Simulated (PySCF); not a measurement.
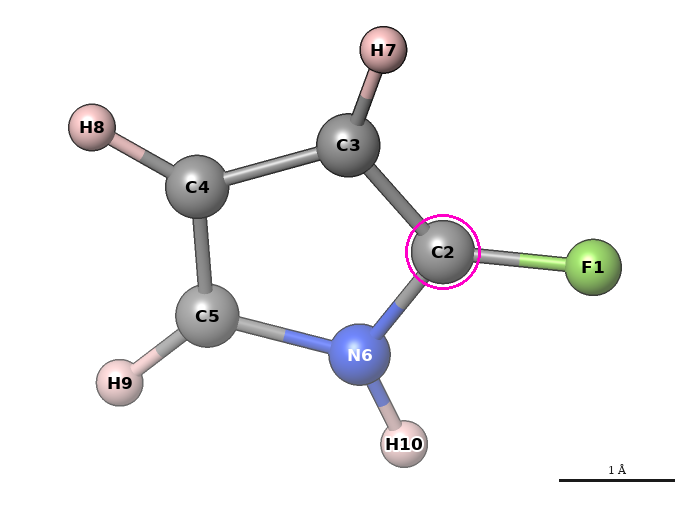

Orthographic view. Depth is shown by fading: the farther an atom, the more it takes the colour of the background. The computed structure is the end point of a PBE0-D3(BJ)/def2-SVP optimisation. No frequency run is at hand to confirm it as a minimum.

> Which atoms are bonded to the circled atom?

The circled atom is C2; it is bonded to F1, C3, N6.

> Which atom is nearest the viewer?

H7, 1.3 Å in front of the mean position.

> What is the shortest path along bonds from the circled atom to H8?

C2–C3–C4–H8, 3 bonds; through space the two are 3.28 Å apart.

Time and hardware: the PBE0-D3(BJ)/def2-SVP geometry optimisation behind this (10 atoms in its input) needed 13 s (wall time) on one thread (processor not recorded).
